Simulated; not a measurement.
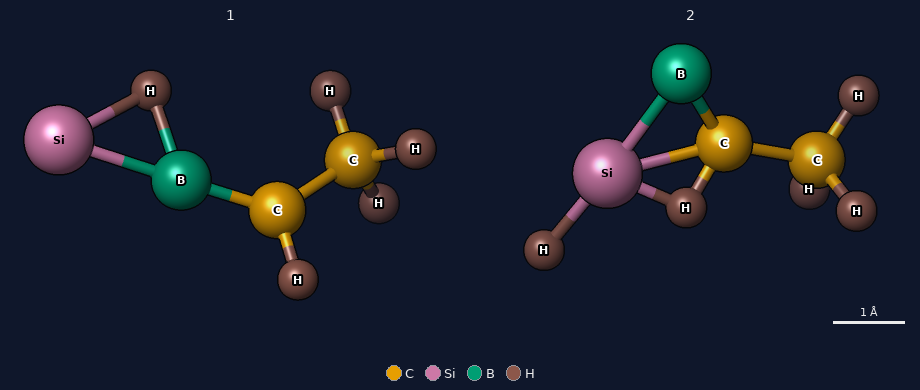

Two geometries of C$_{2}$H$_{5}$BSi, drawn at one scale. One is the start of a relaxation, the other its converged end. Style: ball-and-stick. Shown at a tilt.

All numbers below come from RKS PBE-D4/def2-SVP. Set-up: force threshold 0.03 eV/Å; at most 250 steps.

> Which of the two is the end point?

Structure 1 is the relaxed one. After 26 accepted moves (28 points after the start) the energy has fallen by 125.1 kcal/mol. The largest force component goes from 8.8 to 0.023 eV/Å. The line search rejected the trial steps at points 22, 27 of the run, counted from 0. The forces were under the threshold at step 25 (counted from 0), but the run went on from there. The largest move after the best rigid fit is that of an H atom, 2.46 Å. Largest moves by element: H 2.46 Å, B 1.72 Å, Si 1.40 Å, C 0.97 Å. Some distances before and after: H–Si 1.245 → 3.943 Å, B–H 3.364 → 1.434 Å, C–Si 1.737 → 3.315 Å, H–Si 1.492 → 1.703 Å. Bonds break: C–Si (1.74 → 3.32 Å), H–Si (1.25 → 3.94 Å). Bond angles that change, for instance: B–Si–H 176.9° → 47.2°, C–B–Si 60.9° → 179.1°, C–C–B 137.4° → 129.0°.

Cost: the run behind this (9 atoms in its input) took 35 s of wall time on 2 threads of Arm Neoverse V2. Command: `dft run in.yaml --threads 2 --pin off --events-out ev --progress --plain --max-ram 4352MiB`. The host was shared with other jobs. The program was a development build.
